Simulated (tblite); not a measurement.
# Run report: CuH₄O₂ (charge +1), geometry relaxation

CuH₄O₂, charge +1, computed with GFN2-xTB, R-SCC (tblite 0.8.0).

The geometry comes from this level: GFN2-xTB.

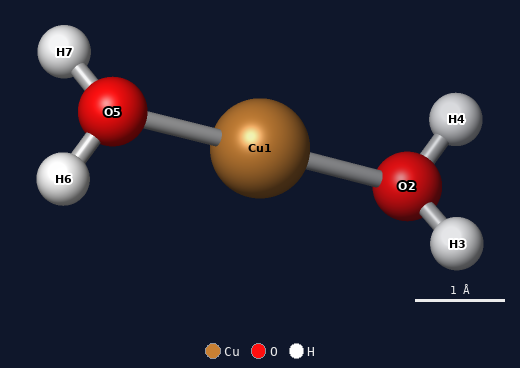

Fig. 1: The starting structure (ball-and-stick view, seen at a tilt; atoms are numbered from 1 in the order of the input). Sticks mark near contacts. Bond lengths as drawn: Cu–O 1.92 Å and H–O 0.97 Å.

Input (run.py)
```python
import json
import numpy as np
from tblite.interface import Calculator
from tblite.interface import symbols_to_numbers
from scipy.optimize import minimize

symbols = list(map(str, np.loadtxt("input.xyz", skiprows=2, usecols=0, dtype=str, ndmin=1)))
numbers = np.array(symbols_to_numbers(symbols))
positions = np.loadtxt("input.xyz", skiprows=2, usecols=(1, 2, 3), ndmin=2) / 0.52917721

calculator = Calculator("GFN2-xTB", numbers, positions, charge=1, uhf=0)
calculator.set("verbosity", 0)
calculator.set("accuracy", 0.01)
last, frames, energies, grads = [None], [], [], []

def fun(x):
    calculator.update(x.reshape(-1, 3))
    last[0] = calculator.singlepoint(last[0])
    return float(last[0].get('energy')), last[0].get('gradient').ravel()

def show(x):
    e, g = fun(x)
    frames.append(x.reshape(-1, 3).tolist())
    energies.append(e)
    grads.append(g.reshape(-1, 3).tolist())
    print(f"{len(energies) - 1:4d} {e:16.9f} {np.abs(g).max():12.3e} {np.linalg.norm(g):12.3e}")

print("step      energy/Eh       max grad     grad norm")
show(positions.ravel())
opt = minimize(fun, positions.ravel(), jac=True, method="BFGS", callback=show, options={"gtol": 3e-05, "maxiter": 500})
print("converged:", opt.success, "-", opt.message)
fun(opt.x)
result = last[0]
final = opt.x.reshape(-1, 3)
print("final geometry (angstrom)")
for s, p in zip(symbols, final * 0.529177210903):
    print(f"{s:<2} {p[0]:12.6f} {p[1]:12.6f} {p[2]:12.6f}")
print(f"Energy: {result.get('energy'):.8f} Eh")
eps = np.atleast_2d(result.get("orbital-energies")) * 27.211386
occ = np.atleast_2d(result.get("orbital-occupations"))
filled = occ.sum(axis=0) if eps.shape[0] == 1 else occ[0]
homo = np.nonzero(filled > 0.5)[0].max()
print(f"HOMO {eps[0, homo]:.4f} eV")
if homo + 1 < eps.shape[1]:
    print(f"LUMO {eps[0, homo + 1]:.4f} eV, gap {eps[0, homo + 1] - eps[0, homo]:.4f} eV")
mu = result.get("dipole") * 2.541746
print(f"Dipole moment: {np.linalg.norm(mu):.4f} D, components " + " ".join(f"{c:.4f}" for c in mu))
q = result.get("charges")
print("Charges:", " ".join(f"{s}{i + 1}={c:+.4f}" for i, (s, c) in enumerate(zip(symbols, q))))
out = {k: np.asarray(result.get(k)).tolist() for k in ("energy", "gradient", "charges", "dipole", "orbital-energies", "orbital-occupations")}
out.update(symbols=symbols, positions=(positions * 0.529177210903).tolist(), final=final.tolist(), frames=frames, step_energies=energies, grads=grads, success=bool(opt.success))
json.dump(out, open("results.json", "w"))
```

File input.xyz
```
7

Cu     0.002710    -0.001390     0.000160
O      0.009320     0.001250     1.916820
H     -0.534190     0.681520     2.335310
H      0.879380    -0.002430     2.335600
O     -0.018310     0.002750    -1.916770
H     -0.892850    -0.035840    -2.325130
H      0.553930    -0.645860    -2.346000
```

Launched with:
```bash
python run.py
```

What the program printed
```
step      energy/Eh       max grad     grad norm
   0    -13.669752414    2.781e-04    5.960e-04
   1    -13.669752610    6.558e-05    1.634e-04
   2    -13.669752637    7.164e-05    1.412e-04
   3    -13.669752682    7.664e-05    1.254e-04
   4    -13.669752723    6.066e-05    1.150e-04
   5    -13.669752736    4.353e-05    9.615e-05
   6    -13.669752755    4.064e-05    9.861e-05
   7    -13.669752779    7.296e-05    1.402e-04
   8    -13.669752815    1.058e-04    1.795e-04
   9    -13.669752858    1.037e-04    1.717e-04
  10    -13.669752892    6.874e-05    1.235e-04
  11    -13.669752914    5.118e-05    1.001e-04
  12    -13.669752930    5.162e-05    1.037e-04
  13    -13.669752946    5.080e-05    1.013e-04
  14    -13.669752961    4.975e-05    9.690e-05
  15    -13.669752980    6.922e-05    1.166e-04
  16    -13.669753011    7.694e-05    1.638e-04
  17    -13.669753059    9.005e-05    2.069e-04
  18    -13.669753114    8.073e-05    1.876e-04
  19    -13.669753141    3.843e-05    9.639e-05
  20    -13.669753148    1.406e-05    3.136e-05
converged: True - Optimization terminated successfully.
final geometry (angstrom)
Cu    -0.001023     0.000538     0.000041
O      0.008923     0.001864     1.917105
H     -0.532886     0.680638     2.339365
H      0.880357    -0.002720     2.333208
O     -0.018722     0.002613    -1.917036
H     -0.891399    -0.036370    -2.328732
H      0.554741    -0.646562    -2.343962
Energy: -13.66975315 Eh
HOMO -15.0696 eV
LUMO -7.6500 eV, gap 7.4196 eV
Dipole moment: 0.0568 D, components 0.0517 -0.0235 -0.0002
Charges: Cu1=+0.4383 O2=-0.4466 H3=+0.3637 H4=+0.3637 O5=-0.4466 H6=+0.3637 H7=+0.3637
```

Trajectory as extended XYZ (Å, eV, eV/Å), 21 frames, from step=0 to step=20
```
7
Properties=species:S:1:pos:R:3:forces:R:3 step=0 energy=-371.97291
Cu    0.0027   -0.0014    0.0002    0.0003  -0.0001  -0.0032
O     0.0093    0.0013    1.9168   -0.0143   0.0102   0.0042
H    -0.5342    0.6815    2.3353    0.0116  -0.0115  -0.0032
H     0.8794   -0.0024    2.3356    0.0025   0.0016   0.0011
O    -0.0183    0.0027   -1.9168   -0.0121   0.0041   0.0010
H    -0.8929   -0.0358   -2.3251    0.0117  -0.0014   0.0013
H     0.5539   -0.6459   -2.3460    0.0003  -0.0029  -0.0013
7
Properties=species:S:1:pos:R:3:forces:R:3 step=1 energy=-371.97292
Cu    0.0027   -0.0014    0.0001    0.0002  -0.0001  -0.0023
O     0.0092    0.0014    1.9169   -0.0007   0.0001   0.0001
H    -0.5341    0.6814    2.3353    0.0034  -0.0013   0.0029
H     0.8794   -0.0024    2.3356   -0.0028   0.0015  -0.0014
O    -0.0184    0.0028   -1.9168   -0.0003   0.0004   0.0018
H    -0.8927   -0.0358   -2.3251    0.0030  -0.0016  -0.0024
H     0.5539   -0.6459   -2.3460   -0.0027   0.0009   0.0013
7
Properties=species:S:1:pos:R:3:forces:R:3 step=2 energy=-371.97292
Cu    0.0027   -0.0014    0.0001    0.0001   0.0000  -0.0016
O     0.0092    0.0014    1.9169    0.0000  -0.0013  -0.0012
H    -0.5340    0.6814    2.3353    0.0019   0.0002   0.0037
H     0.8794   -0.0024    2.3356   -0.0019   0.0013  -0.0011
O    -0.0185    0.0028   -1.9167    0.0006   0.0004   0.0018
H    -0.8927   -0.0359   -2.3251    0.0016  -0.0014  -0.0028
H     0.5539   -0.6459   -2.3460   -0.0022   0.0007   0.0013
7
Properties=species:S:1:pos:R:3:forces:R:3 step=3 energy=-371.97292
Cu    0.0027   -0.0014    0.0000    0.0000   0.0000  -0.0003
O     0.0091    0.0014    1.9168    0.0001  -0.0020  -0.0022
H    -0.5339    0.6814    2.3354    0.0002   0.0014   0.0039
H     0.8793   -0.0024    2.3356   -0.0004   0.0008  -0.0009
O    -0.0185    0.0028   -1.9167    0.0010   0.0005   0.0011
H    -0.8926   -0.0359   -2.3252   -0.0001  -0.0009  -0.0029
H     0.5538   -0.6459   -2.3460   -0.0009   0.0001   0.0011
7
Properties=species:S:1:pos:R:3:forces:R:3 step=4 energy=-371.97292
Cu    0.0027   -0.0014    0.0000   -0.0003   0.0001   0.0015
O     0.0091    0.0013    1.9168    0.0000  -0.0013  -0.0018
H    -0.5338    0.6813    2.3356   -0.0012   0.0016   0.0031
H     0.8792   -0.0023    2.3355    0.0013  -0.0002  -0.0010
O    -0.0185    0.0029   -1.9166    0.0006   0.0004  -0.0006
H    -0.8925   -0.0360   -2.3254   -0.0015   0.0000  -0.0023
H     0.5537   -0.6458   -2.3459    0.0011  -0.0007   0.0011
7
Properties=species:S:1:pos:R:3:forces:R:3 step=5 energy=-371.97292
Cu    0.0027   -0.0014   -0.0001   -0.0004   0.0002   0.0016
O     0.0090    0.0013    1.9168   -0.0002  -0.0001  -0.0006
H    -0.5338    0.6813    2.3357   -0.0009   0.0007   0.0022
H     0.8792   -0.0023    2.3355    0.0013  -0.0005  -0.0013
O    -0.0185    0.0029   -1.9166    0.0000   0.0002  -0.0013
H    -0.8925   -0.0360   -2.3254   -0.0013   0.0003  -0.0018
H     0.5537   -0.6458   -2.3459    0.0015  -0.0008   0.0011
7
Properties=species:S:1:pos:R:3:forces:R:3 step=6 energy=-371.97292
Cu    0.0027   -0.0014   -0.0001   -0.0006   0.0003   0.0012
O     0.0090    0.0013    1.9167   -0.0004   0.0017   0.0016
H    -0.5337    0.6813    2.3358   -0.0002  -0.0008   0.0008
H     0.8792   -0.0022    2.3354    0.0009  -0.0009  -0.0018
O    -0.0185    0.0029   -1.9166   -0.0009  -0.0002  -0.0021
H    -0.8924   -0.0360   -2.3256   -0.0004   0.0006  -0.0010
H     0.5537   -0.6459   -2.3458    0.0017  -0.0007   0.0013
7
Properties=species:S:1:pos:R:3:forces:R:3 step=7 energy=-371.97292
Cu    0.0027   -0.0014    0.0000   -0.0009   0.0005   0.0003
O     0.0089    0.0013    1.9167   -0.0005   0.0032   0.0037
H    -0.5337    0.6813    2.3361    0.0005  -0.0022  -0.0005
H     0.8792   -0.0022    2.3353    0.0004  -0.0012  -0.0022
O    -0.0185    0.0029   -1.9166   -0.0017  -0.0006  -0.0024
H    -0.8924   -0.0361   -2.3257    0.0006   0.0007  -0.0002
H     0.5537   -0.6459   -2.3457    0.0016  -0.0004   0.0013
7
Properties=species:S:1:pos:R:3:forces:R:3 step=8 energy=-371.97292
Cu    0.0027   -0.0014    0.0000   -0.0014   0.0007  -0.0014
O     0.0089    0.0014    1.9167   -0.0004   0.0041   0.0054
H    -0.5336    0.6813    2.3364    0.0008  -0.0029  -0.0015
H     0.8793   -0.0022    2.3351    0.0003  -0.0014  -0.0022
O    -0.0186    0.0030   -1.9167   -0.0021  -0.0011  -0.0020
H    -0.8924   -0.0361   -2.3260    0.0017   0.0006   0.0005
H     0.5538   -0.6459   -2.3455    0.0011   0.0000   0.0012
7
Properties=species:S:1:pos:R:3:forces:R:3 step=9 energy=-371.97292
Cu    0.0026   -0.0013    0.0001   -0.0020   0.0010  -0.0031
O     0.0088    0.0014    1.9167    0.0000   0.0033   0.0053
H    -0.5335    0.6813    2.3368    0.0004  -0.0024  -0.0016
H     0.8793   -0.0023    2.3348    0.0006  -0.0014  -0.0015
O    -0.0186    0.0030   -1.9168   -0.0016  -0.0013  -0.0007
H    -0.8924   -0.0361   -2.3264    0.0022   0.0004   0.0008
H     0.5539   -0.6460   -2.3453    0.0003   0.0003   0.0008
7
Properties=species:S:1:pos:R:3:forces:R:3 step=10 energy=-371.97293
Cu    0.0025   -0.0013    0.0001   -0.0024   0.0013  -0.0035
O     0.0087    0.0015    1.9168    0.0005   0.0011   0.0031
H    -0.5335    0.6812    2.3371   -0.0004  -0.0007  -0.0007
H     0.8794   -0.0023    2.3345    0.0012  -0.0010  -0.0004
O    -0.0187    0.0030   -1.9169   -0.0004  -0.0011   0.0008
H    -0.8923   -0.0361   -2.3267    0.0018   0.0000   0.0004
H     0.5540   -0.6461   -2.3451   -0.0002   0.0004   0.0002
7
Properties=species:S:1:pos:R:3:forces:R:3 step=11 energy=-371.97293
Cu    0.0024   -0.0012    0.0001   -0.0026   0.0014  -0.0026
O     0.0087    0.0016    1.9169    0.0008  -0.0009   0.0004
H    -0.5335    0.6812    2.3373   -0.0010   0.0008   0.0004
H     0.8795   -0.0024    2.3344    0.0016  -0.0005   0.0005
O    -0.0188    0.0030   -1.9170    0.0007  -0.0007   0.0017
H    -0.8923   -0.0361   -2.3268    0.0008  -0.0003  -0.0002
H     0.5540   -0.6461   -2.3449   -0.0003   0.0002  -0.0002
7
Properties=species:S:1:pos:R:3:forces:R:3 step=12 energy=-371.97293
Cu    0.0023   -0.0011    0.0000   -0.0027   0.0013  -0.0009
O     0.0087    0.0016    1.9170    0.0009  -0.0019  -0.0016
H    -0.5335    0.6812    2.3374   -0.0009   0.0013   0.0010
H     0.8795   -0.0024    2.3343    0.0014  -0.0001   0.0010
O    -0.0188    0.0030   -1.9170    0.0013  -0.0003   0.0017
H    -0.8923   -0.0361   -2.3269    0.0001  -0.0003  -0.0006
H     0.5541   -0.6461   -2.3449   -0.0001  -0.0001  -0.0005
7
Properties=species:S:1:pos:R:3:forces:R:3 step=13 energy=-371.97293
Cu    0.0021   -0.0011   -0.0001   -0.0026   0.0013   0.0010
O     0.0087    0.0017    1.9171    0.0008  -0.0018  -0.0026
H    -0.5335    0.6812    2.3375   -0.0001   0.0009   0.0009
H     0.8796   -0.0024    2.3342    0.0007   0.0003   0.0010
O    -0.0188    0.0030   -1.9170    0.0013  -0.0001   0.0010
H    -0.8922   -0.0362   -2.3270   -0.0002  -0.0003  -0.0006
H     0.5541   -0.6461   -2.3448    0.0001  -0.0004  -0.0007
7
Properties=species:S:1:pos:R:3:forces:R:3 step=14 energy=-371.97293
Cu    0.0020   -0.0010   -0.0001   -0.0025   0.0013   0.0026
O     0.0087    0.0017    1.9171    0.0007  -0.0008  -0.0024
H    -0.5335    0.6812    2.3377    0.0010  -0.0003   0.0002
H     0.8797   -0.0025    2.3342   -0.0003   0.0005   0.0007
O    -0.0188    0.0029   -1.9169    0.0008   0.0000   0.0000
H    -0.8922   -0.0362   -2.3271   -0.0001  -0.0001  -0.0003
H     0.5541   -0.6461   -2.3447    0.0004  -0.0005  -0.0006
7
Properties=species:S:1:pos:R:3:forces:R:3 step=15 energy=-371.97293
Cu    0.0017   -0.0009   -0.0002   -0.0024   0.0012   0.0036
O     0.0087    0.0017    1.9171    0.0004   0.0007  -0.0013
H    -0.5335    0.6811    2.3379    0.0023  -0.0018  -0.0008
H     0.8798   -0.0025    2.3341   -0.0014   0.0006   0.0002
O    -0.0188    0.0029   -1.9169    0.0001  -0.0001  -0.0012
H    -0.8921   -0.0362   -2.3273    0.0003   0.0001   0.0001
H     0.5542   -0.6462   -2.3447    0.0007  -0.0005  -0.0005
7
Properties=species:S:1:pos:R:3:forces:R:3 step=16 energy=-371.97293
Cu    0.0013   -0.0006   -0.0002   -0.0021   0.0010   0.0040
O     0.0087    0.0017    1.9171    0.0001   0.0023   0.0003
H    -0.5334    0.6811    2.3382    0.0035  -0.0034  -0.0021
H     0.8799   -0.0025    2.3339   -0.0025   0.0006  -0.0005
O    -0.0188    0.0029   -1.9169   -0.0009  -0.0003  -0.0023
H    -0.8920   -0.0362   -2.3276    0.0010   0.0003   0.0008
H     0.5543   -0.6462   -2.3445    0.0009  -0.0004  -0.0002
7
Properties=species:S:1:pos:R:3:forces:R:3 step=17 energy=-371.97293
Cu    0.0006   -0.0003   -0.0001   -0.0015   0.0007   0.0034
O     0.0088    0.0017    1.9171   -0.0003   0.0036   0.0022
H    -0.5333    0.6810    2.3386    0.0043  -0.0046  -0.0031
H     0.8801   -0.0026    2.3337   -0.0032   0.0005  -0.0011
O    -0.0188    0.0028   -1.9169   -0.0017  -0.0005  -0.0031
H    -0.8918   -0.0363   -2.3280    0.0015   0.0005   0.0014
H     0.5544   -0.6463   -2.3443    0.0009  -0.0003   0.0003
7
Properties=species:S:1:pos:R:3:forces:R:3 step=18 energy=-371.97293
Cu   -0.0005    0.0003   -0.0001   -0.0007   0.0003   0.0016
O     0.0089    0.0018    1.9171   -0.0005   0.0034   0.0031
H    -0.5330    0.6808    2.3392    0.0037  -0.0042  -0.0030
H     0.8803   -0.0027    2.3333   -0.0028   0.0004  -0.0012
O    -0.0187    0.0027   -1.9170   -0.0019  -0.0005  -0.0029
H    -0.8915   -0.0364   -2.3285    0.0014   0.0006   0.0016
H     0.5546   -0.6465   -2.3441    0.0008  -0.0001   0.0008
7
Properties=species:S:1:pos:R:3:forces:R:3 step=19 energy=-371.97293
Cu   -0.0010    0.0005    0.0000   -0.0002   0.0001   0.0000
O     0.0089    0.0019    1.9171   -0.0004   0.0013   0.0020
H    -0.5329    0.6807    2.3394    0.0019  -0.0020  -0.0017
H     0.8804   -0.0027    2.3332   -0.0014   0.0004  -0.0007
O    -0.0187    0.0026   -1.9170   -0.0010  -0.0001  -0.0015
H    -0.8914   -0.0364   -2.3288    0.0006   0.0004   0.0010
H     0.5547   -0.6466   -2.3440    0.0005  -0.0001   0.0009
7
Properties=species:S:1:pos:R:3:forces:R:3 step=20 energy=-371.97293
Cu   -0.0010    0.0005    0.0000   -0.0001   0.0000  -0.0006
O     0.0089    0.0019    1.9171   -0.0002  -0.0003   0.0005
H    -0.5329    0.6806    2.3394    0.0005  -0.0002  -0.0005
H     0.8804   -0.0027    2.3332   -0.0002   0.0004  -0.0001
O    -0.0187    0.0026   -1.9170   -0.0002   0.0001  -0.0004
H    -0.8914   -0.0364   -2.3287   -0.0001   0.0002   0.0004
H     0.5547   -0.6466   -2.3440    0.0003  -0.0001   0.0007
```

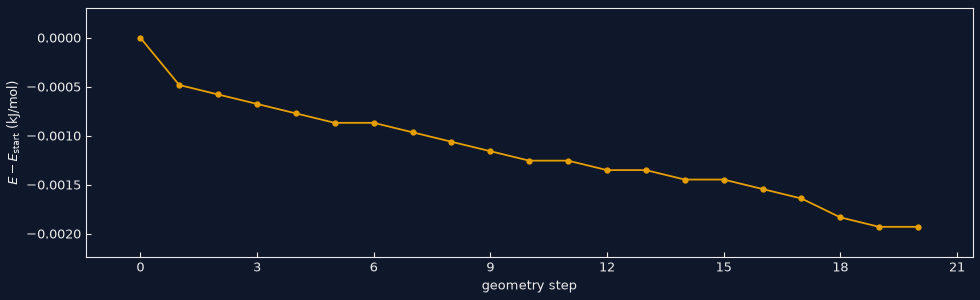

Fig. 2: Progress of the relaxation, step by step (steps are counted from 0). The largest moves after the best rigid fit, 0.004 Å, are those of Cu1, H3 and H6. Largest moves by element: H 0.004 Å, Cu 0.004 Å, O 0.001 Å. After 20 geometry steps the energy has fallen by next to nothing (0.0 kJ/mol). Largest force component: 0.014 eV/Å at the start, 0.00072 eV/Å at the end. (Atoms are counted from 1 in the order of the input.)

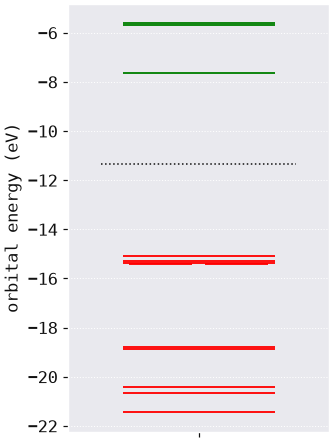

Fig. 3: Orbital energies near the frontier; the dotted line parts filled from empty levels, and levels within 0.02 eV of each other stand side by side. Highest filled −15.07 eV, lowest empty −7.65 eV, 7.42 eV apart.

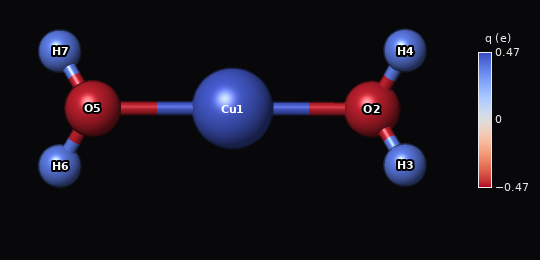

Fig. 4: Mulliken charges, as the colour of each atom (ball-and-stick view, seen on its broad side; atoms are numbered from 1 in the order of the input). By element: Cu +0.44, O −0.45 and H +0.36 e.

Key numbers

| quantity | value |
| --- | --- |
| outcome | converged |
| total energy | −13.669753 hartree |
| basis functions | 21 |
| largest force | 0.001 eV/Å |
| HOMO | −15.07 eV |
| LUMO | −7.65 eV |
| hardware | 1 thread of Intel Xeon @ 2.70GHz, 189 GiB of memory available, shared host |
| wall time | 0.82 s |
| peak memory | 0.081 GiB |
